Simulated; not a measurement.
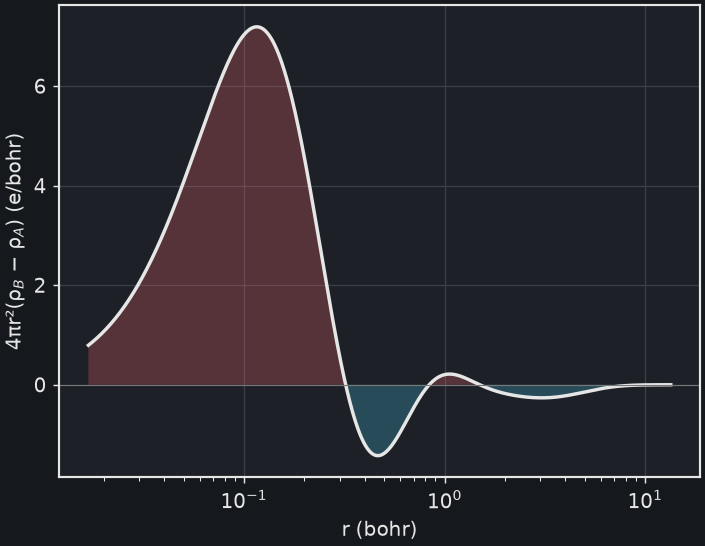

Two nuclei with the same 3 electrons, [He] 2s1 (high spin), were computed: Li; O⁵⁺. Computed with the in-house radial solver: non-relativistic Kohn-Sham, LB94 model potential, spin-polarised, spherical densities, point nucleus.

The plot shows the radial density of run B less that of run A; on the logarithmic r axis, areas aren't charges.

### Which run is A and which is B? Where does the charge move?

A is Li; B is O⁵⁺. B holds 1.3 electrons more than A where the difference is positive (most at r = 0.12 bohr) and 1.3 electrons fewer where it is negative (most at r = 0.47 bohr), with no net change. The larger nuclear charge draws every shell in.

Timing: of two timed runs behind this, the shorter took 0.68 s of wall time and the longer 0.87 s, on one thread (processor not recorded).
